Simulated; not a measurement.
# MgB₂/WS₂/MgB₂, plane by plane

A film of WS₂ between MgB₂ on both sides, with empty space beyond the electrodes. The atoms were relaxed with PBE with D3(BJ) dispersion.

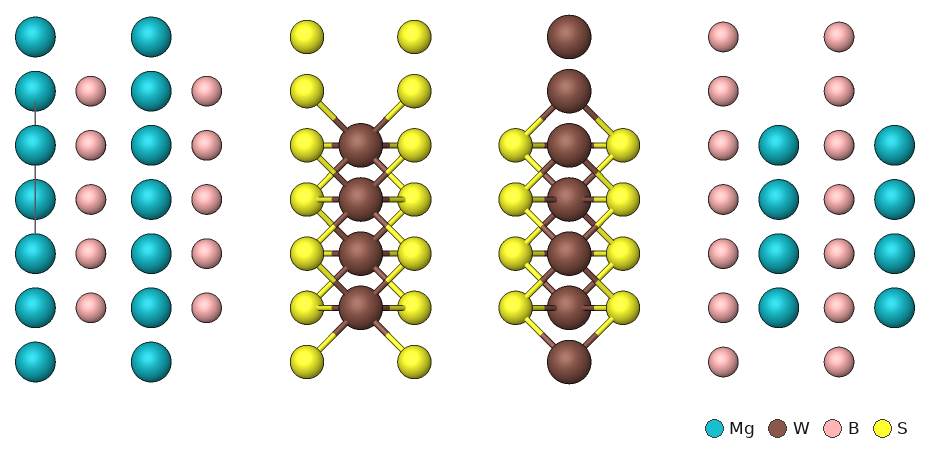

Left to right the picture shows four planes of MgB₂, six planes that each hold W or S, and four planes of MgB₂. From its first to its last plane the WS₂ film measures 9.25 Å. On both sides the electrode's nearest plane stands 2.93 Å away. To share one net in the plane, the materials are stretched (+) or compressed (−) along the interface: MgB₂ by +3.3 %.

| plane | atoms | distance to the next (Å) |
| --- | --- | --- |
| 1 | 1 Mg | 1.62 |
| 2 | 2 B | 1.77 |
| 3 | 1 Mg | 1.62 |
| 4 | 2 B | 2.93 |
| 5 | 1 S | 1.57 |
| 6 | 1 W | 1.57 |
| 7 | 1 S | 2.96 |
| 8 | 1 S | 1.57 |
| 9 | 1 W | 1.57 |
| 10 | 1 S | 2.93 |
| 11 | 2 B | 1.62 |
| 12 | 1 Mg | 1.77 |
| 13 | 2 B | 1.62 |
| 14 | 1 Mg |  |

Cost of the run (relaxation of atoms, PBE+D3(BJ), Mg2B4WS2, 18 atoms, k-mesh 8×8×1, cutoff 420 eV): 28 s of wall time on 4 threads of Arm Neoverse V1, shared host.
